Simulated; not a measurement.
# Simulated STM of Re(0001)-(2x1)-Au surface alloy, part 2 of 3

What would an STM show on Re(0001)-(2x1)-Au surface alloy at several biases?

Plane-wave DFT, PBE-D3(BJ), built-in PAW (the session's first sound run).

So far, work function, upper face (eV): step 2 (relaxation) 5.05.

## Step 3: Band densities for the images

This step: plane-wave DFT, PBE-D3(BJ), built-in PAW; Tersoff-Hamann images.

In the Tersoff-Hamann model the current follows the density of the states between the Fermi level and the bias, at the tip's place. That density is a faint tail, so the mesh is dense, empty bands are added and converged tightly, and narrow windows give the spectrum.

Contents of input.yaml:

```yaml
crystal:
  lattice:
    - [5.52, 0.0, 0.0]
    - [1.38, 2.3902301144, 0.0]
    - [0.0, 0.0, 23.9861]
  atoms:
    - { symbol: Re, position: [0.33333333, 0.66666667, 0.3543719071] }
    - { symbol: Re, position: [0.83333333, 0.66666667, 0.3543719071] }
    - { symbol: Re, position: [0.0, 0.0, 0.4472882211] }
    - { symbol: Re, position: [0.5, 0.0, 0.4472882211] }
    - { symbol: Re, position: [0.3369005122, 0.6630310532, 0.5398216916] }
    - { symbol: Re, position: [0.8296273561, 0.6702000717, 0.5402290806] }
    - { symbol: Re, position: [0.0043192934, -0.0039790642, 0.6257574802] }
    - { symbol: Au, position: [0.5022530995, -0.0023810176, 0.640577242] }
kpoints:
  mp_grid: { grid: [12, 24, 1] }
hamiltonian:
  xc: pbe
  dispersion: d3bj
scf:
  occupations: { method: fermi_dirac, width: 0.05 }
  convergence: { dr2_threshold: 1.0e-09 }
  n_extra_bands: 18
efield:
  axis: 3
  dipole_correction: true
  ramp_position: 0.97
  ramp_width: 0.06
output:
  band_densities:
    - { e_range: [-0.2, 0] }
    - { e_range: [-0.7, 0] }
    - { e_range: [-1.5, 0] }
    - { e_range: [0, 0.2] }
    - { e_range: [0, 0.7] }
    - { e_range: [0, 1.5] }
    - { e_range: [-2.0, -1.8] }
    - { e_range: [-1.8, -1.6] }
    - { e_range: [-1.6, -1.4] }
    - { e_range: [-1.4, -1.2] }
    - { e_range: [-1.2, -1.0] }
    - { e_range: [-1.0, -0.8] }
    - { e_range: [-0.8, -0.6] }
    - { e_range: [-0.6, -0.4] }
    - { e_range: [-0.4, -0.2] }
    - { e_range: [0.2, 0.4] }
    - { e_range: [0.4, 0.6] }
    - { e_range: [0.6, 0.8] }
    - { e_range: [0.8, 1.0] }
    - { e_range: [1.0, 1.2] }
    - { e_range: [1.2, 1.4] }
    - { e_range: [1.4, 1.6] }
    - { e_range: [1.6, 1.8] }
    - { e_range: [1.8, 2.0] }
  band_residual_tolerance: 0.0001
  dos: { projected: true, e_range: [-5, 4] }
  write_potential: true
  write_density: true
  volumetric_format: npy
```

On the command line:

```console
dft run input.yaml --threads 4 --pin off --max-ram 6144MiB --backend cpu --events-out ev --progress --plain --runs-dir out
```

Numbers of over 12 decimals in the logs are rounded to 6 here.

What it wrote:

```text
[...]
Crystal: 8 atoms, lattice volume = 316.474 Å³
Basis set: ecut = 420 eV, 6179 PW (Γ)
Bands: 80, of which v1, the nominal top of the filled ones, is band 62 counted from 1 (61 counted from 0)
Symmetry: 1 space group operations
[...]
k-points: 146 of 288 (time reversal used)
[...]
SCF iter   1: F=—  HF=-89225.334190 eV  |F-HF|=—  |Δ(HF+E_count)|=         —  Δρ=8.09e-3  dr2=1.87e0  ethr=1.77e-3  p=-0.003 e·Å  D=-1.48e-3 V/Å  ΔV_dip=0.04 eV  dr2_dipole=4.48e-1  V_vac-E_F(+/−)=4.96/4.92 eV  ⟨swp⟩=8.1  Hψ=52809  notcnv=0  defer=539
[...]
SCF iter  11: F=-89225.291403 eV  HF=-89225.291403 eV  |F-HF|=8.73e-11  |Δ(HF+E_count)|=  5.38e-10  Δρ=2.95e-7  dr2=7.68e-10  ethr=1.00e-12  p=-0.001 e·Å  D=-6.68e-4 V/Å  ΔV_dip=0.02 eV  dr2_dipole=8.43e-11  V_vac-E_F(+/−)=5.05/5.03 eV  ⟨swp⟩=18.9  Hψ=45494  notcnv=0
SCF 1 converged in 11 iterations: F = -89225.291403 eV  dr2 = 7.68e-10
[...]
NSCF: frozen V_eff on 7 k-points
efield: sawtooth ramp at fractional position 0.9700 (kept from the solve that this one continues, or follows in the run), width 0.0600; the density the first Hamiltonian is built on has a dipole p = -0.001 e·Å; the dipole correction subtracts the counter field D = -6.68e-4 V/Å, which shifts the + side's vacuum level by +0.02 eV against the − side's; the planar-averaged density in the ramp window peaks in size at 2.1e-6 e/Å³
WARN: The output density's exchange-correlation potential varies sharply where the density is thin. Do not read a vacuum level from v_tot or v_xc, or from such a field of the output density. On a cell that repeats whose density bears no net charge and no dipole along the vacuum's axis use v_es (v_loc + v_h of the components); under efield.dipole_correction with no amplitude use v_es + v_field, which holds any externa [...]
SCF converged after 11 iterations
Free energy (F): -89225.291403 eV
[...]
Internal energy: -89225.230631 eV  (E = F + TS)
E sigma→0 (E₀):  -89225.261017 eV
Entropy (-TS):   -0.060772 eV (-7.597 meV/atom)
Fermi energy:    5.937002 eV
Dipole field:    D = -0.000658 V/Å  (p = -0.001152 e·Å, saw-weighted, corrected)
Work function:   Φ+ = 5.0489 eV   Φ− = 5.0332 eV
[...]
--- Band table (eV; the first three rows and the last of 146) ---
  k-point 0: bands = [... 58 lower, 5.0625, 5.3436, 5.4303, 5.7709, 6.1272, 6.3643, 6.6354, 6.9307, ... 14 higher]
  k-point 1: bands = [... 58 lower, 5.0654, 5.2791, 5.4538, 5.7776, 5.9177, 6.2029, 6.6569, 6.9074, ... 14 higher]
  k-point 2: bands = [... 58 lower, 5.0844, 5.2404, 5.4429, 5.5130, 5.7330, 5.9622, 6.5460, 6.6857, ... 14 higher]
  k-point 145: bands = [... 58 lower, 4.7032, 4.9215, 5.0917, 5.9085, 6.2803, 6.8366, 7.2568, 7.3264, ... 14 higher]
--- Band densities, each state counted as filled ---
  window                                       electrons  max residual (eV)  cut levels
  e_range: [-0.2, 0]                            1.270833             4.9e-6           0
  e_range: [-0.7, 0]                            5.368056             4.9e-6           0
  e_range: [-1.5, 0]                           13.423611             4.9e-6           0
  e_range: [0, 0.2]                             1.555556             4.5e-5           0
  e_range: [0, 0.7]                             4.805556             4.7e-5           0
  e_range: [0, 1.5]                            10.131944             4.9e-5           0
  e_range: [-2, -1.8]                           1.902778             3.2e-6           0
  e_range: [-1.8, -1.6]                         2.083333             2.9e-6           0
  e_range: [-1.6, -1.4]                         2.680556             2.9e-6           0
  e_range: [-1.4, -1.2]                         1.784722             3.1e-6           0
  e_range: [-1.2, -1]                           2.256944             3.3e-6           0
  e_range: [-1, -0.8]                           1.576389             3.3e-6           0
  e_range: [-0.8, -0.6]                         2.166667             3.2e-6           0
  e_range: [-0.6, -0.4]                         1.812500             3.2e-6           0
  e_range: [-0.4, -0.2]                         1.111111             3.3e-6           0
  e_range: [0.2, 0.4]                           1.236111             4.7e-5           0
  e_range: [0.4, 0.6]                           1.236111             4.7e-5           0
  e_range: [0.6, 0.8]                           1.388889             4.9e-5           0
  e_range: [0.8, 1]                             1.534722             4.1e-5           0
  e_range: [1, 1.2]                             1.291667             4.9e-5           0
  e_range: [1.2, 1.4]                           1.305556             3.5e-5           0
  e_range: [1.4, 1.6]                           1.402778             4.0e-5           0
  e_range: [1.6, 1.8]                           1.354167             3.5e-5           0
  e_range: [1.8, 2]                             1.229167             3.5e-5           0
```

It took 2.3 min on 4 threads of Arm Neoverse V2, shared host; peak memory 3.5 GiB.

The column dr2 measures how far the density is from self-consistency, as an energy; F and HF (Harris–Foulkes) agree once it is small.

Numbers from this step:

```yaml
energy_at_zero_smearing: -89225.2610 eV
work_function_upper_face: 5.049 eV
dipole_along_the_normal: -0.001152 e·Å
decay_constant_at_minus_0p2_v: 1.174 Å⁻¹
decay_constant_at_minus_0p7_v: 1.209 Å⁻¹
decay_constant_at_minus_1p5_v: 1.240 Å⁻¹
decay_constant_at_plus_0p2_v: 1.147 Å⁻¹
decay_constant_at_plus_0p7_v: 1.145 Å⁻¹
decay_constant_at_plus_1p5_v: 1.128 Å⁻¹
```

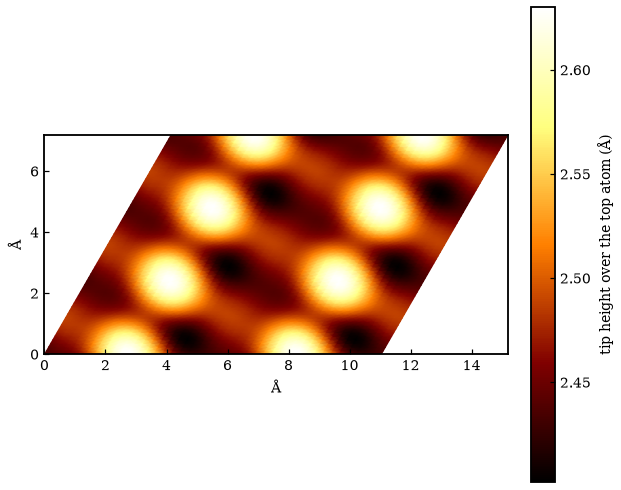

Tip height over the top atom over a1 and a2. Constant current at the density 7.141e-04 e/Å^3, sample bias +0.7 V. The cell is repeated, with its origin at the lower left corner.

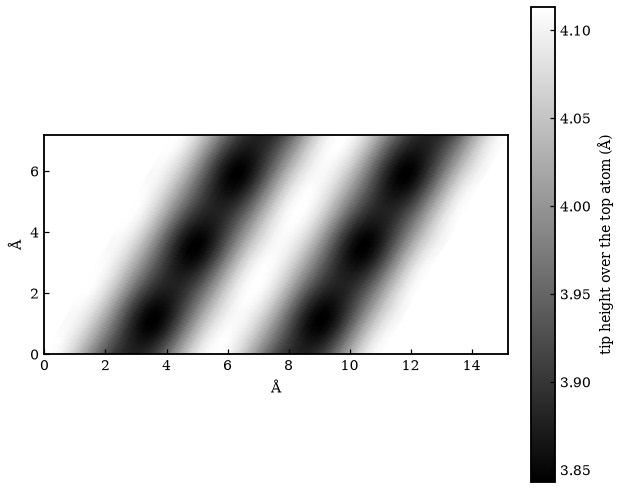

Tip height over the top atom over a1 and a2. Constant current at the density 6.956e-05 e/Å^3, sample bias +1.5 V. The cell is repeated, with its origin at the lower left corner.

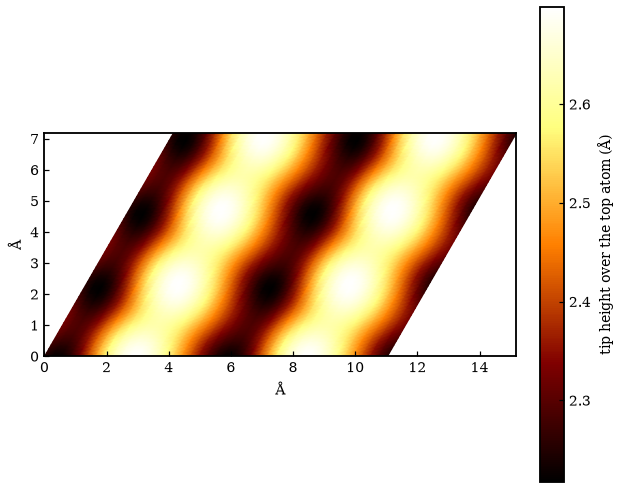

Tip height over the top atom over a1 and a2. Constant current at the density 2.507e-04 e/Å^3, sample bias -0.2 V. The cell is repeated, with its origin at the lower left corner.

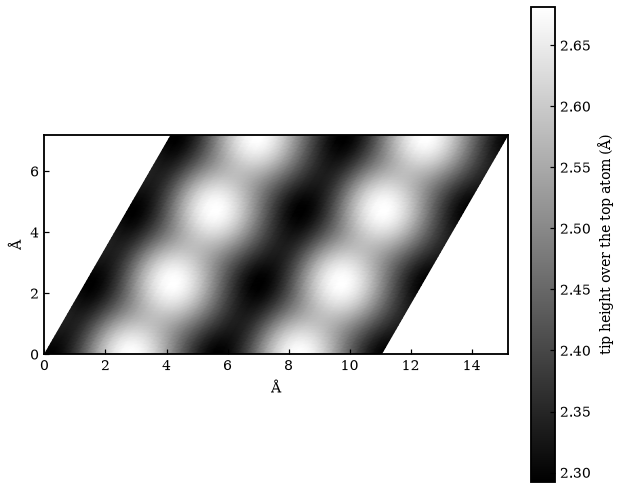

Tip height over the top atom over a1 and a2. Constant current at the density 1.458e-03 e/Å^3, sample bias -1.5 V. The cell is repeated, with its origin at the lower left corner.

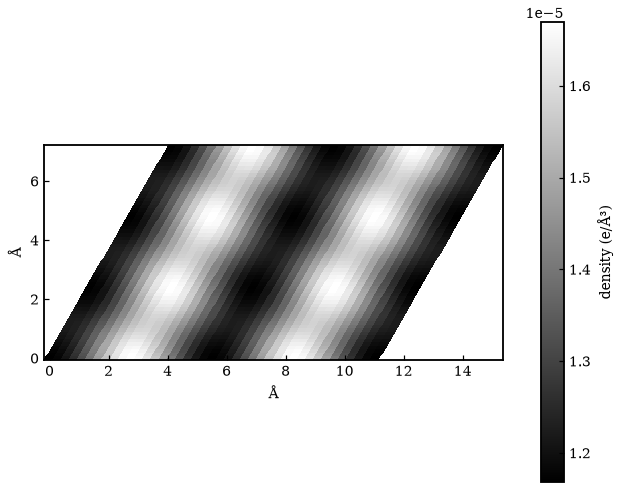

Density over a1 and a2. Constant height 4 Å over the top atom, sample bias +0.2 V. The cell is repeated, with its origin at the lower left corner.

The local density of states 4 A over the top atom by energy, zero at the Fermi level; values in e/(Å³ eV):

| energy (eV) | mean over the cell | over Au (atom 8) | over Re (atom 7) |
| --- | --- | --- | --- |
| -1.90 | 4.9e-6 | 6.0e-6 | 3.8e-6 |
| -1.70 | 8.3e-6 | 1.0e-5 | 6.5e-6 |
| -1.50 | 1.2e-5 | 1.4e-5 | 8.8e-6 |
| -1.30 | 9.0e-6 | 1.3e-5 | 5.4e-6 |
| -1.10 | 1.4e-5 | 1.8e-5 | 1.0e-5 |
| -0.90 | 2.6e-5 | 3.2e-5 | 2.0e-5 |
| -0.70 | 3.4e-5 | 4.3e-5 | 2.6e-5 |
| -0.50 | 4.2e-5 | 5.2e-5 | 3.3e-5 |
| -0.30 | 2.1e-5 | 2.8e-5 | 1.4e-5 |
| -0.10 | 4.1e-5 | 5.2e-5 | 3.1e-5 |
| 0.10 | 7.0e-5 | 8.4e-5 | 5.8e-5 |
| 0.30 | 2.3e-5 | 2.8e-5 | 1.9e-5 |
| 0.50 | 2.4e-5 | 2.2e-5 | 2.8e-5 |
| 0.70 | 2.3e-5 | 1.1e-5 | 3.6e-5 |
| 0.90 | 6.2e-5 | 2.9e-5 | 9.8e-5 |
| 1.10 | 6.1e-5 | 3.6e-5 | 9.1e-5 |
| 1.30 | 6.2e-5 | 3.2e-5 | 9.7e-5 |
| 1.50 | 8.8e-5 | 8.9e-5 | 9.5e-5 |
| 1.70 | 7.8e-5 | 6.4e-5 | 9.9e-5 |
| 1.90 | 6.6e-5 | 6.5e-5 | 7.2e-5 |

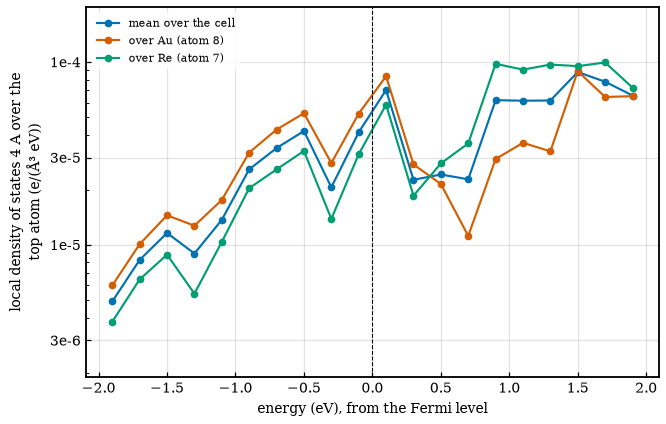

Local density of states 4 A over the top atom, plotted against energy.

States from 0 to 1.5 eV. Table of planar mean of the window's density by height over the top atom:

| height over the top atom (Å) | planar mean of the window's density (e/Å³) |
| --- | --- |
| 1.50 | 0.0146 |
| 1.75 | 0.00897 |
| 2.00 | 0.00541 |
| 2.25 | 0.00321 |
| 2.50 | 0.00189 |
| 2.75 | 0.00111 |
| 3.00 | 6.4e-4 |
| 3.25 | 3.7e-4 |
| 3.50 | 2.1e-4 |
| 3.75 | 1.2e-4 |
| 4.00 | 7.0e-5 |
| 4.25 | 3.9e-5 |
| 4.50 | 2.2e-5 |
| 4.75 | 1.3e-5 |
| 5.00 | 7.1e-6 |
| 5.25 | 4.0e-6 |
| 5.50 | 2.3e-6 |
| 5.75 | 1.3e-6 |
| 6.00 | 7.2e-7 |
| 6.25 | 4.1e-7 |
| 6.50 | 2.3e-7 |
| 6.75 | 1.3e-7 |
| 7.00 | 7.6e-8 |

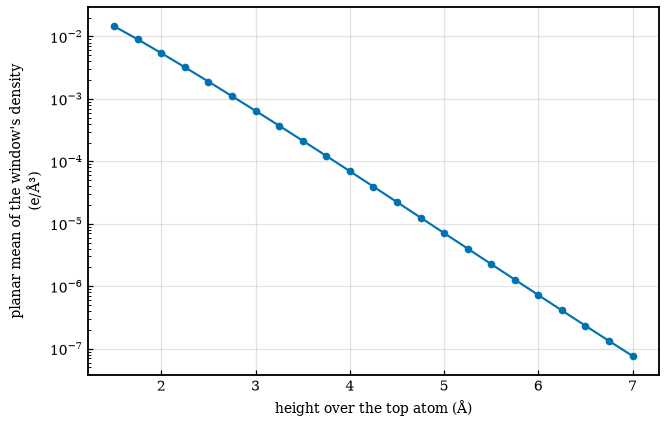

Planar mean of the window's density against height over the top atom.

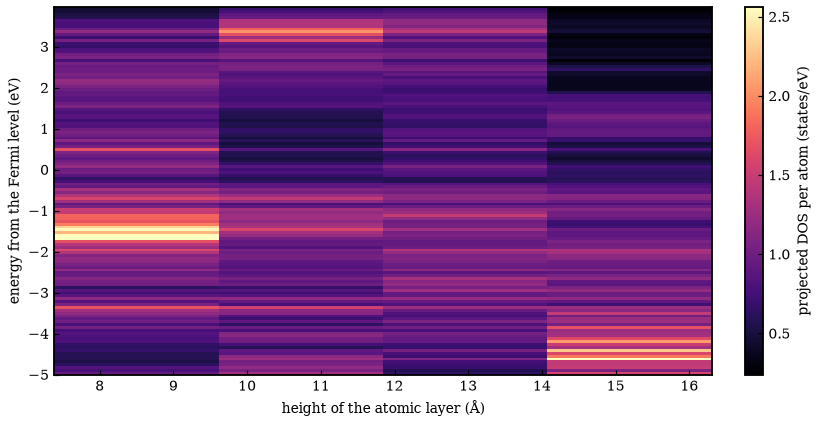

Projected DOS per atom over height of the atomic layer and energy from the Fermi level. Layers: Re2 Re2 Re2 ReAu from below.

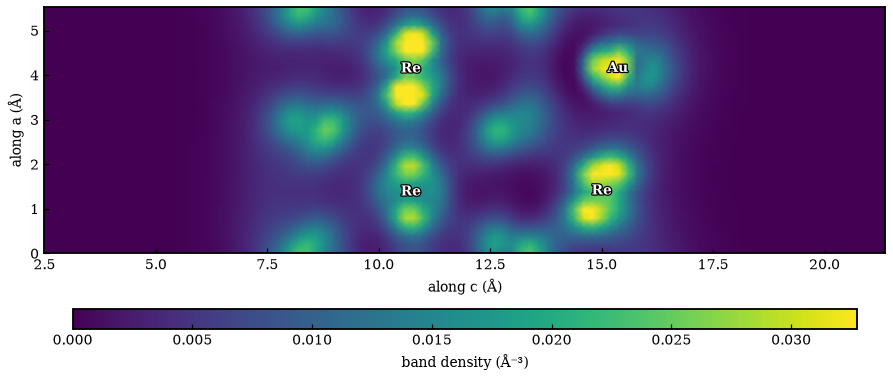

Band density in the ca plane at fractional y = 0.000, with atoms of Re and Au within 0.2 Å of it. The map starts off the cell's origin, so that atoms lie inside it. The far vacuum is left out of the map.

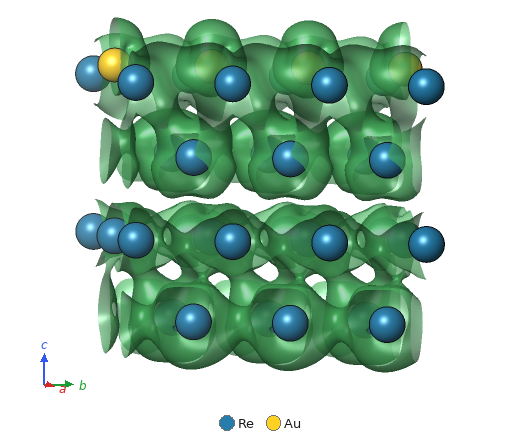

Surface of band density = 0.0077 Å⁻³, which holds about 70 % of the integral of its size. 1×3×1 cells are drawn.

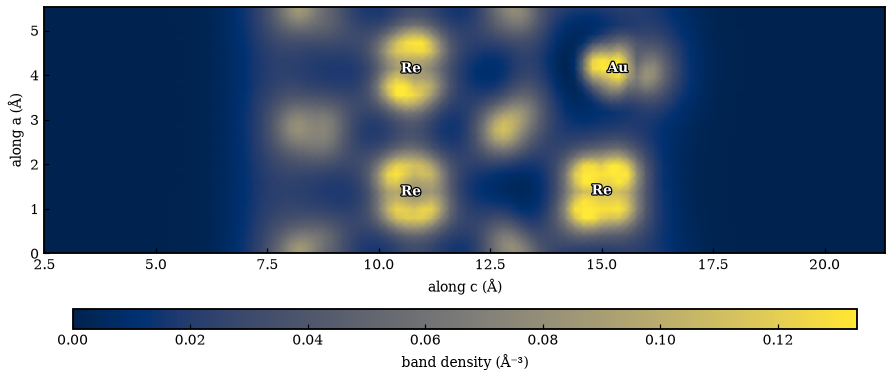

Band density in the ca plane at fractional y = 0.000, with atoms of Re and Au within 0.2 Å of it. The map starts off the cell's origin, so that atoms lie inside it. The far vacuum is left out of the map.

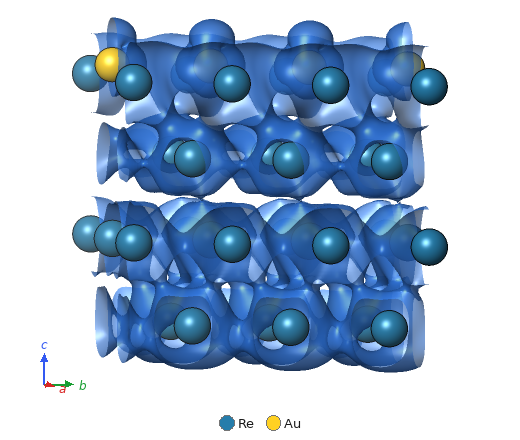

Surface of band density = 0.033 Å⁻³, which holds about 70 % of the integral of its size. 1×3×1 cells are drawn.

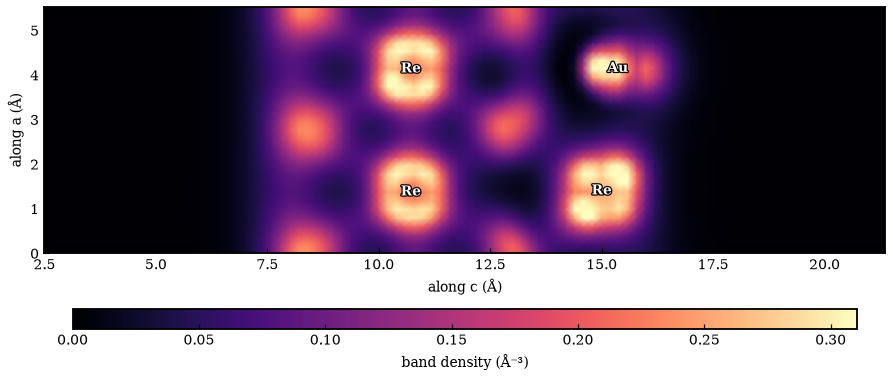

Band density in the ca plane at fractional y = 0.000, with atoms of Re and Au within 0.2 Å of it. The map starts off the cell's origin, so that atoms lie inside it. The far vacuum is left out of the map.

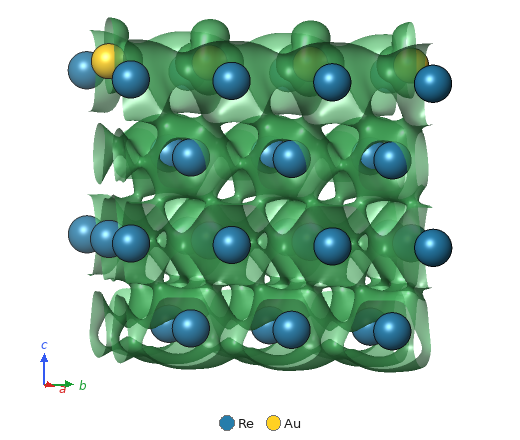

Surface of band density = 0.088 Å⁻³, which holds about 70 % of the integral of its size. 1×3×1 cells are drawn.

By hand: a state at energy E under a flat barrier decays with κ = 0.512 √(barrier in eV) Å⁻¹. For the window at +0.2 V the mean barrier is 5.05 − (+0.10) = 4.95 eV, so κ = 1.14 Å⁻¹ for states at the zone centre; the fit gives 1.15 Å⁻¹. The two agree.

Over the biases and setpoints the corrugation runs from 0.069 to 0.48 Å.

[end of part 2 of 3]

[Logs are printed without paths, hosts, clocks, repeated set-up lines and the standing remarks that a program may print on its own settings, such as how far it seeks lower states.]

[Hosts, paths, dates, database ids (printed as entryN), source tags and the programs' standing remarks are cut or masked in the printed files.]
